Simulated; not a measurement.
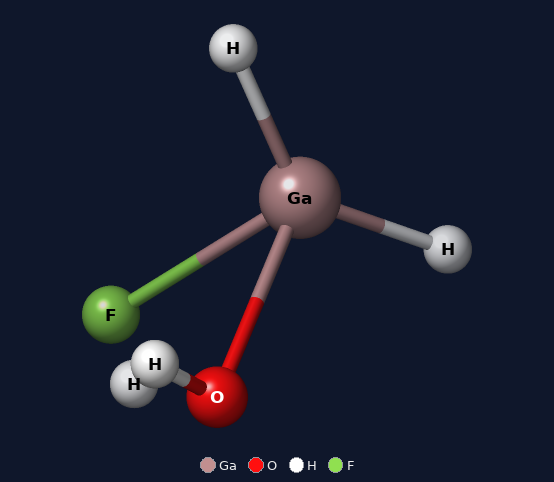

Geometry: start. Level of theory: RKS PBE0-D4/def2-SVP.

### Give the dipole moment at this level.

2.19 D.

Cost: the PBE0-D4/def2-SVP run behind this (7 atoms in its input) needed 47 s (wall time) on 2 threads of Arm Neoverse V1. The host was shared, so the time is rough. The program was a development build.
